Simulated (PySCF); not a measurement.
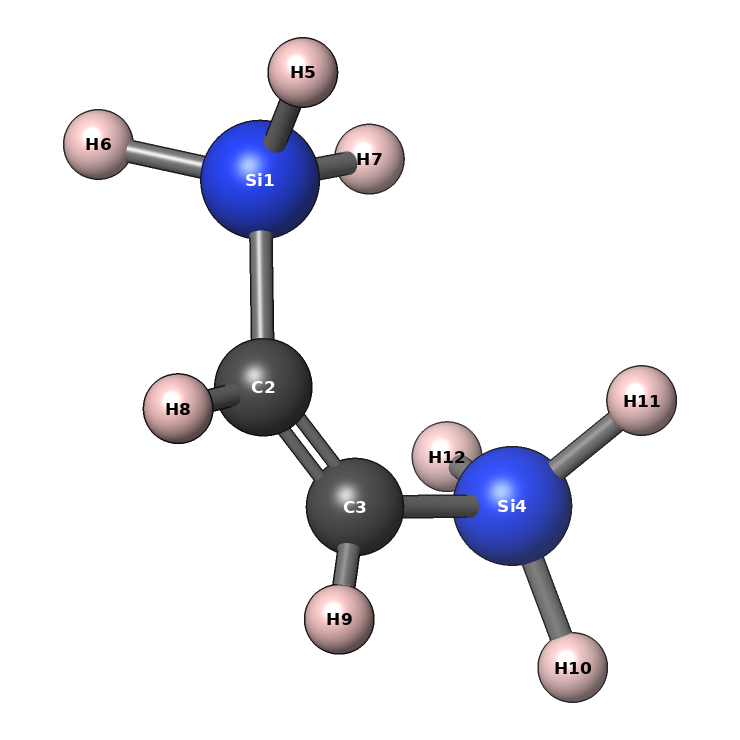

The computed structure is the end point of a GFN2-xTB optimisation. No frequency run is at hand to confirm it as a minimum. Method: B3LYP/pcJ-1 indirect spin-spin coupling, non-relativistic, gas phase (PySCF 2.14.0). Isotopes: 13C, 1H, 29Si.

Give the spin–spin coupling constants of these pairs, with the number of bonds between them: Si1/H5, Si1/H7, Si1/C2, C3/Si4, Si4/H12, Si4/H10, Si4/H11, Si1/C3, Si1/H8, C2/Si4, Si4/H9, Si1/Si4, Si1/H9, Si4/H8.

| pair | bonds apart | J (Hz) |
| --- | --- | --- |
| Si1, H5 | 1 | −211.0 |
| Si1, H7 | 1 | −212.0 |
| Si1, C2 | 1 | −65.8 |
| C3, Si4 | 1 | −67.3 |
| Si4, H12 | 1 | −214.5 |
| Si4, H10 | 1 | −206.9 |
| Si4, H11 | 1 | −213.5 |
| Si1, C3 | 2 | −3.8 |
| Si1, H8 | 2 | −10.3 |
| C2, Si4 | 2 | −3.8 |
| Si4, H9 | 2 | −11.3 |
| Si1, Si4 | 3 | 12.3 |
| Si1, H9 | 3 | −22.4 |
| Si4, H8 | 3 | −20.9 |

The geometry is semi-empirical. Around Si such bond lengths and angles can be off by a tenth of an ångström or more and by several degrees, and values that hang on the shape move with them.

Cost: the B3LYP/pcJ-1 indirect spin-spin coupling run behind this (12 atoms in its input) took 27 s of wall time on one thread (processor not recorded).
